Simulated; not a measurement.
# HfTiS3: one candidate structure

Aim: relax HfTiS3 from this start, cubic perovskite type (Pm-3m, No. 221), and see where it ends.

Method: DFT PBE, scalar-relativistic, plane waves, PAW.

## Step 1: The system as given

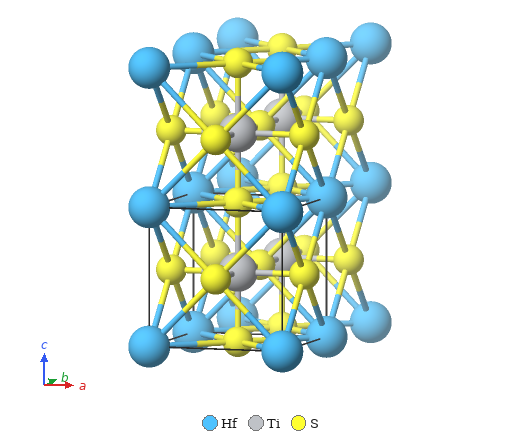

The starting structure, seen slightly off an axis (hafnium blue, titanium light grey, sulfur yellow). 1×2×2 cells are drawn. Atoms on the faces are drawn again on the opposite ones.

Structure file:

```
Hf Ti S
1.0
     4.51703    0.00000    0.00000
     0.00000    4.51703    0.00000
     0.00000    0.00000    4.51703
Hf Ti S
1 1 3
Cartesian
  0.0000 0.0000 0.0000
  2.2585 2.2585 2.2585
  0.0000 2.2585 2.2585
  2.2585 0.0000 2.2585
  2.2585 2.2585 0.0000
```

## Step 2: A first look at the start

Input file input.yaml:

```yaml
crystal:
  lattice:
    - [4.5170274896, 0.0, 0.0]
    - [0.0, 4.5170274896, 0.0]
    - [0.0, 0.0, 4.5170274896]
  atoms:
    - { symbol: Hf, position: [0.0, 0.0, 0.0] }
    - { symbol: Ti, position: [0.5, 0.5, 0.5], spin: 1.0 }
    - { symbol: S, position: [0.0, 0.5, 0.5] }
    - { symbol: S, position: [0.5, 0.0, 0.5] }
    - { symbol: S, position: [0.5, 0.5, 0.0] }
basis:
  ecutwfc: 420
kpoints:
  mp_grid: { grid: [4, 4, 4] }
hamiltonian:
  xc: pbe
scf:
  occupations: { method: gaussian, width: 0.1 }
  lower_state_search: "off"
output:
  forces: true
  stress: true
  eigenvalues: true
  populations: true
magnetization:
  spin_polarized: true
```

Command:

```console
dft run input.yaml --threads 1 --pin off --max-ram 2560MiB --backend cpu --events-out ev --progress --plain --runs-dir out
```

The program printed, cut to the lines that bear on the results:

```text
[...]
SCF converged after 21 iterations
Magnetization: 0.3340 μB (28.1670 up, 27.8330 down)
Absolute magnetization: 0.3880 μB (∫|ρ↑−ρ↓|, with the PAW one-centre terms)
Spin contamination: 0.0019 ħ² per cell (⟨S²⟩ above its minimum at these occupations)
Per-site moments (μB) at R_I (Å): [(0.1901607873910751, 1.3175335670896606), (0.049625762359226826, 0.9316369197300001), (-0.005992584357560311, 0.9316369197300001), (-0.005992584357559862, 0.9316369197300001), (-0.00599258435756023, 0.9316369197300001)]
Free energy (F): -20929.407354 eV
[...]
E sigma→0 (E₀):  -20929.395703 eV
Entropy (-TS):   -0.023301 eV (-4.660 meV/atom)
Fermi energy:    12.685535 eV
[...]
--- Forces (eV/Å), atoms counted from 1 ---
  atom   1  Hf    -0.00000000     0.00000000     0.00000000
  atom   2  Ti     0.00000000    -0.00000000     0.00000000
  atom   3  S      0.00000000    -0.00000000     0.00000000
  atom   4  S     -0.00000000    -0.00000000    -0.00000000
  atom   5  S      0.00000000    -0.00000000     0.00000000
[...]
--- Stress (GPa, compression-positive) ---
        5.922520      -0.000000       0.000000
       -0.000000       5.922520       0.000000
        0.000000       0.000000       5.922520
  P = ⅓ Tr σ = 5.9225 GPa (59.225 kbar)
--- Band table (eV; the first three rows and the last of 20) ---
[...]
--- Löwdin populations: 5 sites ---
  site symbol       q [e]    m [muB]
     0     Hf     25.2523     0.2865
     1     Ti     11.5602     0.0756
     2      S      6.3047    -0.0129
     3      S      6.3047    -0.0129
     4      S      6.3047    -0.0129
  spilling = 0.004884 (of n_electrons = 56.000000)
```

Run time: 7.9 s. Hardware: 1 thread of Arm Neoverse V2, shared host; peak memory 0.39 GiB.

By site:

| atom | moment in the atom's sphere (μB) | Löwdin electrons |
| --- | --- | --- |
| Hf1 | 0.19 | 25.25 |
| Ti2 | 0.05 | 11.56 |
| S3 | -0.01 | 6.30 |
| S4 | -0.01 | 6.30 |
| S5 | -0.01 | 6.30 |

The Löwdin counts miss 0.27 of the 56 electrons, which the atomic orbitals do not span, so they are no charges.

Read-out: pressure 5.9 GPa, largest force 0.00 eV/Å, gap on this mesh none (metal). Stress or forces are large, so a loose relaxation on a coarse mesh comes first.

## Step 3: Rough relaxation on the coarse mesh

Changes to input.yaml since step 2:

```diff
@@ -6,4 +6,4 @@
   atoms:
-    - { symbol: Hf, position: [0.0, 0.0, 0.0] }
-    - { symbol: Ti, position: [0.5, 0.5, 0.5], spin: 1.0 }
+    - { symbol: Hf, position: [0.0, 0.0, 0.0], spin: 0.21 }
+    - { symbol: Ti, position: [0.5, 0.5, 0.5] }
     - { symbol: S, position: [0.0, 0.5, 0.5] }
@@ -27 +27,6 @@
   spin_polarized: true
+relax:
+  adjacent_minimum: "off"
+  f_tol: 0.04
+  max_steps: 70
+  cell: { stress_tol: 0.4 }
```

Command:

```console
dft run input.yaml --threads 1 --pin off --max-ram 2560MiB --backend cpu --events-out ev --progress --plain --runs-dir out
```

The program printed, cut to the lines that bear on the results:

```text
Warning: RAYON_NUM_THREADS=1 ignored (pool sized by the plan → 1); use --threads N
[...]
Pseudopotentials: kind: paw
Pseudopotential: Hf, paw, valence charge 26, recommended cutoff 420 eV (normal), Hf.paw
Pseudopotential: Ti, paw, valence charge 12, recommended cutoff 420 eV (normal), Ti.paw
Pseudopotential: S, paw, valence charge 6, recommended cutoff 420 eV (normal), S.paw
Functional definition: PBE
[...]
Crystal: 5 atoms, lattice volume = 92.163 Å³
Basis set: ecut = 420 eV, 1791 PW (Γ), exchange–correlation on 64×64×64 points (8 copies of the dense FFT grid, shifted against one another)
Bands: 34, of which v1, the nominal top of the filled ones, is band 28 counted from 1 (27 counted from 0)
Symmetry: 48 space group operations
Space group: Pm-3m (ITA 221), of the structure as read, at distance tolerance 4.5e-5 Å
[...]
  F+E_penalty+E_count = -20929.50095067 eV   max|allowed force component| = 5.719e-30 eV/Å   (the final SCF, on the basis selected at the relaxed cell)
  cell:  # Å, volume = 97.4231 Å³
    - [4.601371078378928, -1.5086451231033347e-33, 1.0271626370065257e-33]
    - [-1.5086451231033347e-33, 4.601371078378928, -1.2839532962581572e-34]
    - [1.0271626370065257e-33, -1.2839532962581572e-34, 4.601371078378928]
  atoms:
    - { symbol: Hf, position: [-2.8424739482199363e-36, -9.882038335543748e-37, 5.151984031148663e-36] }
    - { symbol: Ti, position: [0.5, 0.5, 0.5] }
    - { symbol: S, position: [1.1369895792883022e-35, 0.5, 0.5] }
    - { symbol: S, position: [0.5, 3.997228989709131e-37, 0.5] }
    - { symbol: S, position: [0.5, 0.5, -1.0659277305825942e-36] }
--- Löwdin populations: 5 sites ---
  site symbol       q [e]    m [muB]
     0     Hf     25.2186     0.3183
     1     Ti     11.4919     0.0828
     2      S      6.3438    -0.0171
     3      S      6.3438    -0.0171
     4      S      6.3438    -0.0171
  spilling = 0.004609 (of n_electrons = 56.000000)
```

Wall time 28 s (1 thread of Arm Neoverse V2, shared host); peak memory 0.41 GiB.

Relaxation path:

```csv
step,E - E(step 1) (eV/cell),largest force component (eV/Å),pressure (GPa),volume (Å³)
1,0.0000,0.0000,5.92,92.16
2,-0.0919,0.0000,0.63,96.83
3,-0.0931,0.0000,0.05,97.42
4,-0.0936,0.0000,0.05,97.42
```

Step 1 is the start. Step 4 repeats the geometry before it on a plane-wave basis chosen anew for that cell, so its energy need not be comparable with the rows above.

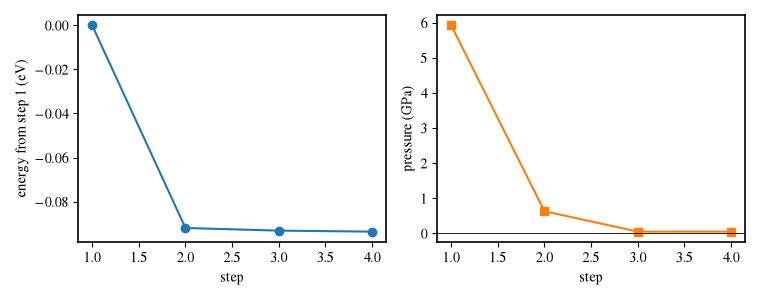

Energy and pressure along the relaxation.

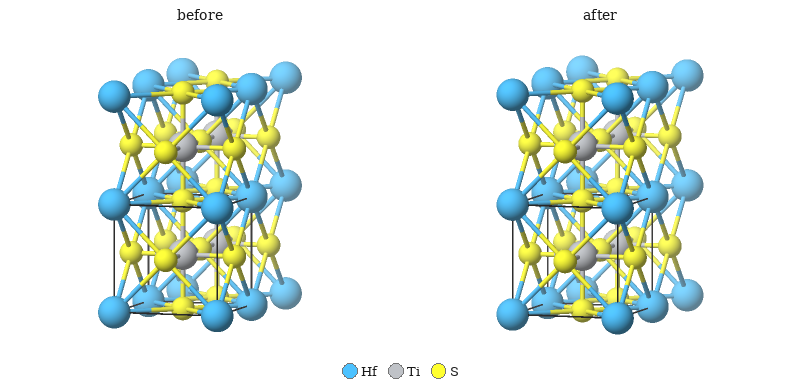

Before and after, at one scale.

|  | before | after | change |
| --- | --- | --- | --- |
| a (Å) | 4.517 | 4.601 | +1.9 % |
| b (Å) | 4.517 | 4.601 | +1.9 % |
| c (Å) | 4.517 | 4.601 | +1.9 % |
| volume (Å³/atom) | 18.43 | 19.48 | +5.7 % |
| shortest distance (Å) | 2.259 | 2.301 | +1.9 % |
| space group (0.01 Å) | Pm-3m | Pm-3m | same |

The run keeps the 48 symmetry operations of the start, so it could not have lowered the symmetry.

Site by site:

```
atom  moment in the atom's sphere (μB)  Löwdin electrons
 Hf1                              0.22             25.22
 Ti2                              0.06             11.49
  S3                             -0.01              6.34
  S4                             -0.01              6.34
  S5                             -0.01              6.34
```

The Löwdin counts miss 0.26 of the 56 electrons, which the atomic orbitals do not span, so they are no charges.

## Step 4: Full relaxation

Input file input.yaml:

```yaml
crystal:
  lattice:
    - [4.6013710784, 0.0, 0.0]
    - [0.0, 4.6013710784, 0.0]
    - [0.0, 0.0, 4.6013710784]
  atoms:
    - { symbol: Hf, position: [0.0, 0.0, 0.0], spin: 0.24 }
    - { symbol: Ti, position: [0.5, 0.5, 0.5] }
    - { symbol: S, position: [0.0, 0.5, 0.5] }
    - { symbol: S, position: [0.5, 0.0, 0.5] }
    - { symbol: S, position: [0.5, 0.5, 0.0] }
basis:
  ecutwfc: 420
kpoints:
  mp_grid: { grid: [8, 8, 8] }
hamiltonian:
  xc: pbe
scf:
  occupations: { method: gaussian, width: 0.1 }
output:
  forces: true
  stress: true
  eigenvalues: true
  populations: true
magnetization:
  spin_polarized: true
relax:
  adjacent_minimum: "off"
  f_tol: 0.01
  max_steps: 80
  cell: { stress_tol: 0.05 }
```

Command:

```console
dft run input.yaml --threads 1 --pin off --max-ram 2560MiB --backend cpu --events-out ev --progress --plain --runs-dir out
```

The program printed, cut to the lines that bear on the results:

```text
Warning: RAYON_NUM_THREADS=1 ignored (pool sized by the plan → 1); use --threads N
[...]
Pseudopotentials: kind: paw
Pseudopotential: Hf, paw, valence charge 26, recommended cutoff 420 eV (normal), Hf.paw
Pseudopotential: Ti, paw, valence charge 12, recommended cutoff 420 eV (normal), Ti.paw
Pseudopotential: S, paw, valence charge 6, recommended cutoff 420 eV (normal), S.paw
Functional definition: PBE
[...]
Crystal: 5 atoms, lattice volume = 97.423 Å³
Basis set: ecut = 420 eV, 1935 PW (Γ), exchange–correlation on 64×64×64 points (8 copies of the dense FFT grid, shifted against one another)
Bands: 34, of which v1, the nominal top of the filled ones, is band 28 counted from 1 (27 counted from 0)
Symmetry: 48 space group operations
Space group: Pm-3m (ITA 221), of the structure as read, at distance tolerance 4.6e-5 Å
Magnetic group: BNS 221.92 (UNI 1594), of the structure as read, at distance tolerance 4.6e-5 Å
k-points: 35 of 512
[...]
Starting moments: Σ|m| = 0.24 μB on 1 of 5 sites
[...]
WARN: the starting moments were not kept: the SCF closed with an absolute magnetisation of 6.3e-5 μB, where they sum to 0.24 μB in size (1 site). That is at most 0.1 of that sum. Measured as dr2_m measures the in/out step, that magnetisation stands 3.1e-10 eV from none, at or under the [...]
       -0.000000       0.000000       0.012188
  P = ⅓ Tr σ = 0.0122 GPa (0.122 kbar)
--- Band table (eV; the first three rows and the last of 70) ---
[...]
--- Relaxed structure (2 steps of the walk, 2 accepted, 1 SCFs on fresh bases) ---
  F+E_penalty+E_count = -20929.50311743 eV   max|allowed force component| = 2.150e-29 eV/Å   (the final SCF, on the basis selected at the relaxed cell)
  cell:  # Å, volume = 97.5435 Å³
    - [4.603267177273529, 0.0, 6.419766481290785e-35]
    - [0.0, 4.603267177273529, 2.0061770254033702e-36]
    - [6.419766481290785e-35, 2.0061770254033702e-36, 4.603267177273529]
  atoms:
    - { symbol: Hf, position: [-1.4306101925806402e-38, 1.205800019460825e-37, 4.0193333982027495e-38] }
    - { symbol: Ti, position: [0.5, 0.5, 0.5] }
    - { symbol: S, position: [-7.493672437327357e-39, 0.5, 0.5] }
    - { symbol: S, position: [0.5, -2.929344680046075e-38, 0.5] }
    - { symbol: S, position: [0.5, 0.5, -1.4306101925806287e-38] }
--- Löwdin populations: 5 sites ---
  site symbol       q [e]    m [muB]
     0     Hf     25.1898    -0.0000
     1     Ti     11.5004     0.0000
     2      S      6.3466     0.0000
     3      S      6.3466     0.0000
     4      S      6.3466     0.0000
  spilling = 0.004820 (of n_electrons = 56.000000)
```

Run time: 43 s. Hardware: 1 thread of Arm Neoverse V2, shared host; peak memory 0.51 GiB.

Step by step:

```
step  energy from step 1 (eV/cell)  largest force component (eV/Å)  pressure (GPa)  volume (Å³)
   1                        0.0000                          0.0000            0.13        97.42
   2                        0.0000                          0.0000            0.01        97.54
   3                       -0.0001                          0.0000            0.01        97.54
```

Step 1 is the start. Step 3 repeats the geometry before it on a plane-wave basis chosen anew for that cell, so its energy need not be comparable with the rows above.

|  | before | after | change |
| --- | --- | --- | --- |
| a (Å) | 4.601 | 4.603 | 0.0 % |
| b (Å) | 4.601 | 4.603 | 0.0 % |
| c (Å) | 4.601 | 4.603 | 0.0 % |
| volume (Å³/atom) | 19.48 | 19.51 | +0.1 % |
| shortest distance (Å) | 2.301 | 2.302 | 0.0 % |
| space group (0.01 Å) | Pm-3m | Pm-3m | same |

Forces and stress were held to the start's 48 operations: a distortion of lower symmetry was not tested.

Per atom:

```csv
atom,Löwdin electrons
Hf1,25.19
Ti2,11.50
S3,6.35
S4,6.35
S5,6.35
```

The Löwdin counts miss 0.27 of the 56 electrons, which the atomic orbitals do not span, so they are no charges.

## Step 5: Changed: occupations.method methfessel_paxton, occupations.width 0.15

Changes to input.yaml since step 4:

```diff
@@ -18,8 +18,7 @@
 scf:
-  occupations: { method: gaussian, width: 0.1 }
+  occupations: { method: methfessel_paxton, width: 0.15 }
 output:
   forces: true
+  eigenvalues: true
   stress: true
-  eigenvalues: true
-  populations: true
 magnetization:
```

Command:

```console
dft run input.yaml --threads 1 --pin off --max-ram 2560MiB --backend cpu --events-out ev --progress --plain --runs-dir out
```

The program printed, cut to the lines that bear on the results:

```text
Warning: RAYON_NUM_THREADS=1 ignored (pool sized by the plan → 1); use --threads N
[...]
Pseudopotentials: kind: paw
Pseudopotential: Hf, paw, valence charge 26, recommended cutoff 420 eV (normal), Hf.paw
Pseudopotential: Ti, paw, valence charge 12, recommended cutoff 420 eV (normal), Ti.paw
Pseudopotential: S, paw, valence charge 6, recommended cutoff 420 eV (normal), S.paw
Functional definition: PBE
[...]
Crystal: 5 atoms, lattice volume = 97.423 Å³
Basis set: ecut = 420 eV, 1935 PW (Γ), exchange–correlation on 64×64×64 points (8 copies of the dense FFT grid, shifted against one another)
Bands: 34, of which v1, the nominal top of the filled ones, is band 28 counted from 1 (27 counted from 0)
Symmetry: 48 space group operations
Space group: Pm-3m (ITA 221), of the structure as read, at distance tolerance 4.6e-5 Å
Magnetic group: BNS 221.92 (UNI 1594), of the structure as read, at distance tolerance 4.6e-5 Å
k-points: 35 of 512
[...]
Starting moments: Σ|m| = 0.24 μB on 1 of 5 sites
[...]
WARN: the starting moments were not kept: the SCF closed with an absolute magnetisation of 1.5e-5 μB, where they sum to 0.24 μB in size (1 site). That is at most 0.1 of that sum. Measured as dr2_m measures the in/out step, that magnetisation stands 2.0e-11 eV from none, at or under the [...]
--- Stress (GPa, compression-positive) ---
        0.009230       0.000000      -0.000000
        0.000000       0.009230      -0.000000
       -0.000000      -0.000000       0.009230
  P = ⅓ Tr σ = 0.0092 GPa (0.092 kbar)
--- Band table (eV; the first three rows and the last of 70) ---
[...]
--- Relaxed structure (2 steps of the walk, 2 accepted, 1 SCFs on fresh bases) ---
  F+E_penalty+E_count = -20929.49239057 eV   max|allowed force component| = 4.654e-29 eV/Å   (the final SCF, on the basis selected at the relaxed cell)
  cell:  # Å, volume = 97.5167 Å³
    - [4.602845346168919, 2.040658193027491e-35, 4.0123540508067405e-36]
    - [2.441893598108165e-35, 4.602845346168919, -6.018531076210112e-36]
    - [4.0123540508067405e-36, -6.018531076210112e-36, 4.602845346168919]
  atoms:
    - { symbol: Hf, position: [-1.294361602811055e-37, -5.449943590783391e-39, 4.223706282857127e-38] }
    - { symbol: Ti, position: [0.49999999999999994, 0.49999999999999994, 0.49999999999999994] }
    - { symbol: S, position: [1.4306101925806362e-37, 0.49999999999999994, 0.49999999999999994] }
    - { symbol: S, position: [0.49999999999999994, -1.2262373079262508e-38, 0.49999999999999994] }
    - { symbol: S, position: [0.49999999999999994, 0.49999999999999994, -5.449943590783411e-39] }
```

It took 44 s on 1 thread of Arm Neoverse V2, shared host; peak memory 0.51 GiB.

| run | ending | energy change | pressure (GPa) | gap (eV) | force (eV/Å) | cycles | time |
| --- | --- | --- | --- | --- | --- | --- | --- |
| step 4 | converged | 0 | 0.0 | 0.00 | 0.00 | - | 43 s |
| variant | converged | +0.1 meV/atom (σ→0) | 0.0 | 0.00 | 0.00 | 32 | 44 s |

Changing the smearing leaves the energy as it was (+0.1 meV/atom).

## Step 6: Reference for the rattle test

Input file input.yaml:

```yaml
crystal:
  lattice:
    - [4.6032671773, 0.0, 0.0]
    - [0.0, 4.6032671773, 0.0]
    - [0.0, 0.0, 4.6032671773]
  atoms:
    - { symbol: Hf, position: [0.0, 0.0, 0.0] }
    - { symbol: Ti, position: [0.5, 0.5, 0.5] }
    - { symbol: S, position: [0.0, 0.5, 0.5] }
    - { symbol: S, position: [0.5, 0.0, 0.5] }
    - { symbol: S, position: [0.5, 0.5, 0.0] }
basis:
  ecutwfc: 420
kpoints:
  mp_grid: { grid: [6, 6, 6] }
hamiltonian:
  xc: pbe
scf:
  occupations: { method: gaussian, width: 0.1 }
output:
  forces: true
  stress: true
  eigenvalues: true
```

Command:

```console
dft run input.yaml --threads 1 --pin off --max-ram 2560MiB --backend cpu --events-out ev --progress --plain --runs-dir out
```

The program printed, cut to the lines that bear on the results:

```text
[...]
SCF converged after 8 iterations
Free energy (F): -20929.469472 eV
[...]
E sigma→0 (E₀):  -20929.451938 eV
Entropy (-TS):   -0.035069 eV (-7.014 meV/atom)
Fermi energy:    11.773534 eV
[...]
--- Forces (eV/Å), atoms counted from 1 ---
  atom   1  Hf    -0.00000000     0.00000000     0.00000000
  atom   2  Ti     0.00000000    -0.00000000    -0.00000000
  atom   3  S      0.00000000    -0.00000000    -0.00000000
  atom   4  S      0.00000000     0.00000000     0.00000000
  atom   5  S      0.00000000     0.00000000     0.00000000
[...]
--- Stress (GPa, compression-positive) ---
        0.158551       0.000000       0.000000
       -0.000000       0.158551       0.000000
        0.000000       0.000000       0.158551
  P = ⅓ Tr σ = 0.1586 GPa (1.586 kbar)
--- Band table (eV; the first three rows and the last of 20) ---
[...]
```

Wall time 3.3 s (1 thread of Arm Neoverse V2, shared host); peak memory 0.38 GiB.

(Continued in part 2 of 2.)
